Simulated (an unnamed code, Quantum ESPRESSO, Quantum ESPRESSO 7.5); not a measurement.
# Charging honeycomb GaP, 1 layer

Wanted: the capacitance of honeycomb GaP, 1 layer by the effective screening medium.

Main program and level: Quantum ESPRESSO 7.5; plane-wave DFT, PBEsol, GBRV ultrasoft pseudopotentials (geometry by the unnamed code with PAW datasets; geometry under PBE).

### Step 1. Starting point

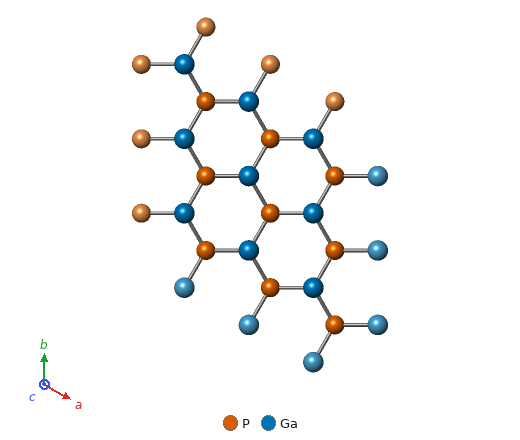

The cell as given, from above (phosphorus orange, gallium blue). 3×3×1 cells are drawn. Some periodic images of atoms are drawn too.

The cell holds 2 atoms: 1 P and 1 Ga. Cell: a = 3.900 Å, b = 3.900 Å, c = 16.400 Å, α = 90.0°, β = 90.0°, γ = 120.0°. It derives from GaP. Vacuum lies along c.

This sheet is a model structure: its symmetry is held, and its stability is not tested here.

### Step 2. Relaxation with the unnamed code

The geometry comes first, from a plane-wave PAW code, so that the later runs on this slab share one structure.

The input, input.yaml:

```yaml
crystal:
  lattice:
    - [3.9, 0.0, 0.0]
    - [-1.95, 3.3774990748, 0.0]
    - [0.0, 0.0, 16.4]
  atoms:
    - { symbol: P, position: [0.6666666667, 0.3333333333, 0.487804878] }
    - { symbol: Ga, position: [0.3333333333, 0.6666666667, 0.512195122] }
kpoints:
  mp_grid: { grid: [12, 12, 1] }
hamiltonian:
  xc: pbe
scf:
  occupations: { method: fermi_dirac, width: 0.05 }
  convergence: { dr2_threshold: 1.0e-08 }
efield:
  axis: 3
  dipole_correction: true
  ramp_position: 0.97
  ramp_width: 0.04
relax:
  f_tol: 0.01
  cell: { fix: [c, alpha, beta] }
output:
  write_potential: true
  write_density: true
  volumetric_format: npy
```

Run with:

```
$ dft run input.yaml --threads 4 --pin off --max-ram 8192MiB --backend cpu --events-out ev --progress --plain --runs-dir out
```

Numbers of over 12 decimals in the logs are rounded to 6 here.

The program printed:

```text
Warning: relax.cell: scf.convergence.dr2_threshold = 1e-8 eV is looser than the 2e-10 eV advised for a relaxation that steers and ends on the stress (1e-10 eV for each atom of the cell: 2). What an SCF threshold leaves in a stress goes as its square root, and in the free energy as the threshold itself, and one threshold admits the most on a small cell: [figures from the program's tests cut] Set scf.convergence.dr2_threshold to 2e-10 eV or tighter. The threshold is an SCF's pass mark: one that does not reach it within its budget of iterations ends unconverged, or closes short of it on a stop that the run arms, and scf.convergence.dr2_threshold's page says what that costs each kind of run
Engine: dft, aarch64-unknown-linux-gnu
Pseudopotentials: kind: paw
Pseudopotential: P, paw, valence charge 5, recommended cutoff 420 eV (normal), P.paw
Pseudopotential: Ga, paw, valence charge 13, recommended cutoff 420 eV (normal), Ga.paw
Functional definition: PBE
  parameter kappa = 0.804
  parameter beta = 0.066725
  exchange = pbe_x(kappa = kappa, mu = beta*pi^2/3)
  correlation = pbe_c(beta = beta)
Crystal: 2 atoms, lattice volume = 216.025 Å³
Basis set: ecut = 420 eV, 4279 PW (Γ), exchange–correlation on 54×54×240 points (8 copies of the dense FFT grid, shifted against one another)
Bands: 13, of which v1, the nominal top of the filled ones, is band 9 counted from 1 (8 counted from 0)
Symmetry: 6 space group operations
Space group: P3m1 (ITA 156), of the structure as read, at distance tolerance 6.0e-5 Å
k-points: 19 of 144 (time reversal used)
Non-local potential: P, projectors of the file, l = 0: 2, l = 1: 2, l = 2: 2
Non-local potential: Ga, projectors of the file, l = 0: 2, l = 1: 2, l = 2: 3, l = 3: 1
PAW form: soft (Blöchl's): semilocal exchange-correlation on the pseudo side does not see the compensation charge
PAW one-centre angular grid: P, 110 points (default); XC on 64 Gauss nodes
PAW one-centre angular grid: Ga, 590 points (default); XC on 64 Gauss nodes
Initial density: superposition of atomic densities (neutral atoms: chi_scale 0, normalization atom), corrected by the library's trained network
Initial wavefunctions: pseudopotential atomic-orbital guess
Functional: x = pbe(κ = 0.804, μ = 0.219515), c = pbe(β = 0.066725)
SCF iter   1: F=—  HF=-4538.690970 eV  |F-HF|=—  |Δ(HF+E_count)|=         —  Δρ=1.66e-3  dr2=9.67e-3  ethr=1.77e-3  p=0.062 e·Å  D=5.15e-2 V/Å  ΔV_dip=-0.84 eV  dr2_dipole=1.82e-4  V_vac-E_F(+/−)=3.95/4.80 eV  ⟨swp⟩=7.7  Hψ=1835  notcnv=0
efield: sawtooth ramp at fractional position 0.9700 (set: `efield.ramp_position`, or a place that a band, a saddle search or an elastic batch's reference lends), width 0.0400; the density the first Hamiltonian is built on has a dipole p = 0.062 e·Å; the dipole correction subtracts the counter field D = 5.15e-2 V/Å, which shifts the + side's vacuum level by -0.84 eV against the − side's; the planar-averaged density in the ramp window peaks in size at 3.4e-5 e/Å³
preconditioner: auto → none  [insulator: Δε(μ)=1.603 eV  Ē_g=14.669 eV  σ=0.050 eV  W_gap=1.00  n_scr=8 (ndim 8)  ℏωp=10.7 eV  f_vac=0.718  D(μ)=0.00/eV (n_scr^D=0)  ε∞_Penn≈1.5]
SCF iter   2: F=—  HF=-4538.690038 eV  |F-HF|=—  |Δ(HF+E_count)|=   9.32e-4  Δρ=8.08e-4  dr2=4.11e-3  ethr=5.37e-5  p=0.051 e·Å  D=4.28e-2 V/Å  ΔV_dip=-0.70 eV  dr2_dipole=5.59e-4  V_vac-E_F(+/−)=4.10/4.80 eV  ⟨swp⟩=2.9  Hψ=645  notcnv=0
SCF iter   3: F=—  HF=-4538.689944 eV  |F-HF|=—  |Δ(HF+E_count)|=   9.48e-5  Δρ=4.62e-4  dr2=1.83e-3  ethr=2.28e-5  p=0.065 e·Å  D=5.42e-2 V/Å  ΔV_dip=-0.89 eV  dr2_dipole=3.12e-4  V_vac-E_F(+/−)=4.01/4.90 eV  ⟨swp⟩=3.2  Hψ=518  notcnv=0
SCF iter   4: F=—  HF=-4538.689851 eV  |F-HF|=—  |Δ(HF+E_count)|=   9.30e-5  Δρ=1.98e-4  dr2=1.31e-4  ethr=1.02e-5  p=0.059 e·Å  D=4.98e-2 V/Å  ΔV_dip=-0.82 eV  dr2_dipole=5.17e-6  V_vac-E_F(+/−)=4.06/4.88 eV  ⟨swp⟩=2.3  Hψ=357  notcnv=0
SCF iter   5: F=—  HF=-4538.689937 eV  |F-HF|=—  |Δ(HF+E_count)|=   8.61e-5  Δρ=7.61e-5  dr2=1.57e-5  ethr=7.27e-7  p=0.059 e·Å  D=4.94e-2 V/Å  ΔV_dip=-0.81 eV  dr2_dipole=8.78e-7  V_vac-E_F(+/−)=4.08/4.89 eV  ⟨swp⟩=2.1  Hψ=489  notcnv=0
SCF iter   6: F=—  HF=-4538.689972 eV  |F-HF|=—  |Δ(HF+E_count)|=   3.58e-5  Δρ=1.45e-5  dr2=3.94e-7  ethr=8.71e-8  p=0.059 e·Å  D=4.92e-2 V/Å  ΔV_dip=-0.81 eV  dr2_dipole=2.59e-9  V_vac-E_F(+/−)=4.09/4.89 eV  ⟨swp⟩=2.1  Hψ=362  notcnv=0
SCF iter   7: F=—  HF=-4538.689981 eV  |F-HF|=—  |Δ(HF+E_count)|=   8.70e-6  Δρ=3.14e-6  dr2=1.52e-8  ethr=2.19e-9  p=0.059 e·Å  D=4.92e-2 V/Å  ΔV_dip=-0.81 eV  dr2_dipole=2.00e-10  V_vac-E_F(+/−)=4.09/4.89 eV  ⟨swp⟩=3.4  Hψ=497  notcnv=0
SCF iter   8: F=-4538.689981 eV  HF=-4538.689981 eV  |F-HF|=6.63e-9  |Δ(HF+E_count)|=   3.28e-8  Δρ=7.44e-7  dr2=1.42e-9  ethr=5.56e-11  p=0.059 e·Å  D=4.92e-2 V/Å  ΔV_dip=-0.81 eV  dr2_dipole=8.76e-12  V_vac-E_F(+/−)=4.09/4.89 eV  ⟨swp⟩=9.0  Hψ=1474  notcnv=0
SCF 1 converged in 8 iterations: F = -4538.689981 eV  dr2 = 1.42e-9
  greatest PAW one-centre occupation: 0.995 electrons in one spin orbital (limit 2), on the Ga atom at site 1 (counted from 0), in its partial waves of l = 2
relax step   1: F+E_penalty+E_count = -4538.68998117 eV  Δ(F+E_penalty+E_count) = +0.000e0 eV  max|allowed force component| = 2.705e-2 eV/Å  Δτ_max = 0.0000 Å  P = -0.048 GPa  Ω = 216.025 Å³  fix = [c, alpha, beta]  reactions: c -0.008 GPa  (8 SCF iters, accepted)
Crystal: 2 atoms, lattice volume = 215.839 Å³
Initial density: handed on by an earlier stage of this run
Initial wavefunctions: those handed on with the density
iter 1 solved again at ethr=5.99e-8 eV; its pass at ethr=3.10e-3 eV (dr2=1.08e-5 eV) is discarded
SCF iter   1: F=—  HF=-4538.690139 eV  |F-HF|=—  |Δ(HF+E_count)|=         —  Δρ=7.80e-5  dr2=1.17e-5  ethr=5.99e-8  p=0.059 e·Å  D=4.92e-2 V/Å  ΔV_dip=-0.81 eV  dr2_dipole=5.69e-7  V_vac-E_F(+/−)=4.09/4.89 eV  ⟨swp⟩=3.3  Hψ=1835  notcnv=0
efield: sawtooth ramp at fractional position 0.9700 (set: `efield.ramp_position`, or a place that a band, a saddle search or an elastic batch's reference lends), width 0.0400; the density the first Hamiltonian is built on has a dipole p = 0.059 e·Å; the dipole correction subtracts the counter field D = 4.92e-2 V/Å, which shifts the + side's vacuum level by -0.81 eV against the − side's; the planar-averaged density in the ramp window peaks in size at 5.8e-6 e/Å³
preconditioner: auto → none  [insulator: Δε(μ)=1.652 eV  Ē_g=14.650 eV  σ=0.050 eV  W_gap=1.00  n_scr=8 (ndim 8)  ℏωp=10.7 eV  f_vac=0.718  D(μ)=0.00/eV (n_scr^D=0)  ε∞_Penn≈1.5]
[...]
SCF iter   1: F=—  HF=-4538.690288 eV  |F-HF|=—  |Δ(HF+E_count)|=         —  Δρ=2.02e-4  dr2=6.73e-5  ethr=3.63e-7  p=0.058 e·Å  D=4.88e-2 V/Å  ΔV_dip=-0.80 eV  dr2_dipole=7.56e-6  V_vac-E_F(+/−)=4.09/4.89 eV  ⟨swp⟩=3.4  Hψ=1792  notcnv=0
efield: sawtooth ramp at fractional position 0.9700 (set: `efield.ramp_position`, or a place that a band, a saddle search or an elastic batch's reference lends), width 0.0400; the density the first Hamiltonian is built on has a dipole p = 0.058 e·Å; the dipole correction subtracts the counter field D = 4.88e-2 V/Å, which shifts the + side's vacuum level by -0.80 eV against the − side's; the planar-averaged density in the ramp window peaks in size at 5.9e-6 e/Å³
preconditioner: auto → none  [insulator: Δε(μ)=1.639 eV  Ē_g=14.662 eV  σ=0.050 eV  W_gap=1.00  n_scr=8 (ndim 8)  ℏωp=10.7 eV  f_vac=0.718  D(μ)=0.00/eV (n_scr^D=0)  ε∞_Penn≈1.5]
SCF iter   2: F=—  HF=-4538.690282 eV  |F-HF|=—  |Δ(HF+E_count)|=   6.26e-6  Δρ=1.00e-4  dr2=2.81e-5  ethr=3.63e-7  p=0.056 e·Å  D=4.70e-2 V/Å  ΔV_dip=-0.77 eV  dr2_dipole=3.62e-6  V_vac-E_F(+/−)=4.11/4.88 eV  ⟨swp⟩=2.3  Hψ=339  notcnv=0
SCF iter   3: F=—  HF=-4538.690279 eV  |F-HF|=—  |Δ(HF+E_count)|=   3.48e-6  Δρ=5.93e-5  dr2=1.16e-5  ethr=1.56e-7  p=0.057 e·Å  D=4.79e-2 V/Å  ΔV_dip=-0.79 eV  dr2_dipole=2.32e-6  V_vac-E_F(+/−)=4.10/4.88 eV  ⟨swp⟩=2.8  Hψ=405  notcnv=0
SCF iter   4: F=—  HF=-4538.690279 eV  |F-HF|=—  |Δ(HF+E_count)|=   5.12e-7  Δρ=2.87e-5  dr2=1.24e-6  ethr=6.43e-8  p=0.057 e·Å  D=4.75e-2 V/Å  ΔV_dip=-0.78 eV  dr2_dipole=1.55e-7  V_vac-E_F(+/−)=4.10/4.88 eV  ⟨swp⟩=2.0  Hψ=289  notcnv=0
SCF iter   5: F=—  HF=-4538.690283 eV  |F-HF|=—  |Δ(HF+E_count)|=   3.81e-6  Δρ=8.82e-6  dr2=1.06e-7  ethr=6.86e-9  p=0.057 e·Å  D=4.74e-2 V/Å  ΔV_dip=-0.78 eV  dr2_dipole=1.10e-8  V_vac-E_F(+/−)=4.10/4.88 eV  ⟨swp⟩=2.9  Hψ=420  notcnv=0
SCF iter   6: F=-4538.690283 eV  HF=-4538.690283 eV  |F-HF|=5.51e-10  |Δ(HF+E_count)|=   2.95e-8  Δρ=1.63e-6  dr2=3.46e-9  ethr=5.56e-11  p=0.056 e·Å  D=4.74e-2 V/Å  ΔV_dip=-0.78 eV  dr2_dipole=1.61e-10  V_vac-E_F(+/−)=4.10/4.88 eV  ⟨swp⟩=9.6  Hψ=1897  notcnv=0
SCF 3 converged in 6 iterations: F = -4538.690283 eV  dr2 = 3.46e-9
relax step   3: F+E_penalty+E_count = -4538.69028308 eV  Δ(F+E_penalty+E_count) = -1.353e-4 eV  max|allowed force component| = 6.025e-4 eV/Å  Δτ_max = 0.0064 Å  P = -0.001 GPa  Ω = 215.756 Å³  energy of the carried Pulay correction = +1.207e-5 eV  fix = [c, alpha, beta]  reactions: c -0.000 GPa  (6 SCF iters, accepted)
Initial wavefunctions: pseudopotential atomic-orbital guess (no wavefunctions were taken with the density)
iter 1 solved again at ethr=9.69e-7 eV; its pass at ethr=3.10e-3 eV (dr2=1.74e-4 eV) is discarded
SCF iter   1: F=—  HF=-4538.690260 eV  |F-HF|=—  |Δ(HF+E_count)|=         —  Δρ=1.98e-6  dr2=5.53e-9  ethr=9.69e-7  p=0.056 e·Å  D=4.74e-2 V/Å  ΔV_dip=-0.78 eV  dr2_dipole=2.47e-10  V_vac-E_F(+/−)=4.10/4.88 eV  ⟨swp⟩=3.8  Hψ=2565  notcnv=0
efield: sawtooth ramp at fractional position 0.9700 (set: `efield.ramp_position`, or a place that a band, a saddle search or an elastic batch's reference lends), width 0.0400; the density the first Hamiltonian is built on has a dipole p = 0.056 e·Å; the dipole correction subtracts the counter field D = 4.74e-2 V/Å, which shifts the + side's vacuum level by -0.78 eV against the − side's; the planar-averaged density in the ramp window peaks in size at 5.9e-6 e/Å³
eigensolver tolerance schedule: the retry pair's looser diagonalisation over-reported the residual by 31537.59 of it (diagonalisation noise at an unbounded share of the residual, at the tolerance the schedule requests for it); recorded, not acted on — ethr = c·dr2/N_el stays at c = 1.0e-1
preconditioner: auto → none  [insulator: Δε(μ)=1.638 eV  Ē_g=14.666 eV  σ=0.050 eV  W_gap=1.00  n_scr=8 (ndim 8)  ℏωp=10.7 eV  f_vac=0.718  D(μ)=0.00/eV (n_scr^D=0)  ε∞_Penn≈1.5]
SCF iter   2: F=—  HF=-4538.690271 eV  |F-HF|=—  |Δ(HF+E_count)|=   1.08e-5  Δρ=1.00e-6  dr2=3.10e-9  ethr=3.07e-11  p=0.056 e·Å  D=4.74e-2 V/Å  ΔV_dip=-0.78 eV  dr2_dipole=3.93e-10  V_vac-E_F(+/−)=4.10/4.88 eV  ⟨swp⟩=14.2  Hψ=2115  notcnv=0
SCF iter   3: F=-4538.690271 eV  HF=-4538.690271 eV  |F-HF|=4.32e-10  |Δ(HF+E_count)|=  1.67e-10  Δρ=6.81e-7  dr2=1.19e-9  ethr=1.72e-11  p=0.056 e·Å  D=4.74e-2 V/Å  ΔV_dip=-0.78 eV  dr2_dipole=1.70e-10  V_vac-E_F(+/−)=4.10/4.88 eV  ⟨swp⟩=6.5  Hψ=1468  notcnv=0
SCF 4 converged in 3 iterations: F = -4538.690271 eV  dr2 = 1.19e-9
relax step   4: F+E_penalty+E_count = -4538.69027052 eV  Δ(F+E_penalty+E_count) = +1.256e-5 eV  max|allowed force component| = 6.099e-4 eV/Å  Δτ_max = 0.0000 Å  P = -0.001 GPa  Ω = 215.756 Å³  fix = [c, alpha, beta]  reactions: c -0.000 GPa  stress off target by 1.65e-3 GPa on what of the cell is left free  SCF on the basis re-selected at this cell (its energy is not comparable with the rows above)  (3 SCF iters)
basis re-selected at this cell: Δ(F+E_penalty+E_count) = +1.256e-5 eV, ΔP = -0.000 GPa vs the last step (what re-selecting the basis moved, of the pressure what is left beyond the Pulay correction that the steps carried, after the strain that the cell walked since its last selection, with what the two solves' SCF thresholds leave and, on support functions, any second-order correction that the steps lacked; it is no m [...]
SCF converged after 3 iterations
Free energy (F): -4538.690271 eV
Harris-Foulkes:  -4538.690271 eV  (|F-HF|=4.32e-10)
Internal energy: -4538.690271 eV  (E = F + TS)
E sigma→0 (E₀):  -4538.690271 eV
Fermi energy:    -2.236218 eV
Dipole field:    D = 0.047366 V/Å  (p = 0.056476 e·Å, saw-weighted, corrected)
Work function:   Φ+ = 4.1045 eV   Φ− = 4.8813 eV
Levels:          The Fermi level and band energies are counted from a zero that moves with the ramp; work functions are not
--- Per-component energies (eV) ---
  E_band       = -234.689567
  E_kinetic    = 183.909127
  E_local      = -6930.580867  (includes V_loc(G=0)·N_el)
  E_nonlocal   = 457.987344
  E_hartree    = 3294.164104
  E_xc         = -129.412431
  E_vxc        = -117.010681  (∫ρ·V_xc dr)
  E_paw        = -2557.247862  (= ΣΔE_a)
  E_vpaw       = -417.112794  (= ΣTr[D̂ρ^β])
  E_aug_tail   = -0.000107  (compensation charges beyond the density's cutoff)
  E_efield     = 0.001338  (sawtooth field / dipole correction)
  E_vefield    = -0.209707  (∫n·V_field dr)
  E_ewald      = 1142.489084
  E_smearing   = -0.000000  (= −TS)
  E_closure    = 0.000000  (closes the sum)
  Σ components = -4538.690271   (vs F -4538.690271, Δ=0.00e0)
--- Forces (eV/Å), atoms counted from 1 ---
  atom   1  P      0.00000000    -0.00000000     0.00062570
  atom   2  Ga     0.00000000     0.00000000    -0.00059417
  max |Σ_I F_I| component: 3.15e-5 eV/Å
--- Stress (GPa, compression-positive) ---
       -0.001645       0.000000       0.000000
        0.000000      -0.001645      -0.000000
        0.000000      -0.000000      -0.000188
  P = ⅓ Tr σ = -0.0012 GPa (-0.012 kbar)
--- Band table (eV; the first three rows and the last of 19) ---
  k-point 0: bands = [... 5 lower, -14.0820, -5.3496, -3.5567, -3.5567, -1.4445, 0.7192, 1.7483, 1.7483]
  k-point 1: bands = [... 5 lower, -14.0113, -5.3210, -4.2357, -3.6944, -0.8585, 0.8010, 1.6902, 2.0338]
  k-point 2: bands = [... 5 lower, -13.8018, -5.7558, -4.8348, -4.0238, -0.2818, 0.8997, 2.0120, 2.5189]
  k-point 18: bands = [... 5 lower, -12.0502, -9.2683, -6.6703, -3.0821, -0.8925, 2.6712, 3.0567, 4.5626]
--- Relaxed structure (3 steps of the walk, 3 accepted, 1 SCFs on fresh bases) ---
  F+E_penalty+E_count = -4538.69027052 eV   max|allowed force component| = 6.099e-4 eV/Å   (the final SCF, on the basis selected at the relaxed cell)
  cell:  # Å, volume = 215.7556 Å³
    - [3.897569, 0, 0]
    - [-1.948785, 3.375394, 0]
    - [0, 0, 16.4]
  atoms:
    - { symbol: P, position: [0.666667, 0.333333, 0.488324] }
    - { symbol: Ga, position: [0.333333, 0.666667, 0.511676] }
```

Wall time 6.3 s (4 threads of Arm Neoverse V1, shared host); peak memory 0.46 GiB.

Step by step:

```csv
step,energy less that of the first step (eV),largest force component (eV/Å),pressure (GPa),volume (Å³)
1,0.0000,0.0270,-0.05,216.02
2,-0.0002,0.0188,-0.03,215.84
3,-0.0003,0.0006,0.00,215.76
4*,-0.0003,0.0006,0.00,215.76
```

Relaxation steps marked * repeat the geometry before them on a plane-wave basis chosen anew for their cell, so energy and pressure can jump there.

Forces are held to the 6 operations that the run works with; a distortion that breaks them can't arise in this run.

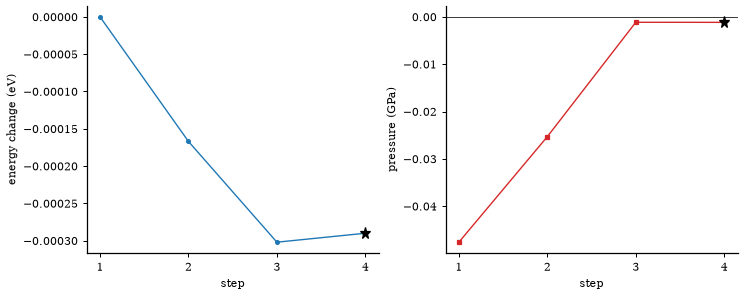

Energy and pressure along the relaxation. Stars mark steps on a basis chosen anew.

```csv
cell as run,before,after,change
a (Å),3.900,3.898,-0.1 %
b (Å),3.900,3.898,-0.1 %
```

Final coordinates:

```cif
data_structure
_symmetry_space_group_name_H-M 'P 1'
_symmetry_Int_Tables_number 1
_cell_length_a 3.8976
_cell_length_b 3.8976
_cell_length_c 16.4000
_cell_angle_alpha 90.000
_cell_angle_beta 90.000
_cell_angle_gamma 120.000
_cell_volume 215.76
loop_
_atom_site_label
_atom_site_type_symbol
_atom_site_fract_x
_atom_site_fract_y
_atom_site_fract_z
_atom_site_occupancy
P1 P 0.66667 0.33333 0.48832 1
Ga2 Ga 0.33333 0.66667 0.51168 1
```

Read from the output:

| Item | Value |
| --- | --- |
| free energy | -4538.6903 eV |
| Fermi energy | -2.236 eV |
| gap by band count | 1.638 eV |
| symmetry operations | 6 |
| dipole along the normal | 0.05648 e·Å |
| vacuum level at the upper face over a Fermi level inside the gap | 4.104 eV |
| vacuum level at the lower face over a Fermi level inside the gap | 4.881 eV |

[end of part 1 of 4]

[Logs are printed without paths, hosts, clocks, repeated set-up lines and the standing remarks that a program may print on its own settings, such as how far it seeks lower states.]

[Hosts, paths, dates, database ids (printed as entryN), source tags and the programs' standing remarks are cut or masked in the printed files.]

[Maps of the electrostatic potential energy from the unnamed code leave out the sawtooth potential of an applied field or a dipole correction, so their vacuum need not be flat; planar profiles and work functions include it.]
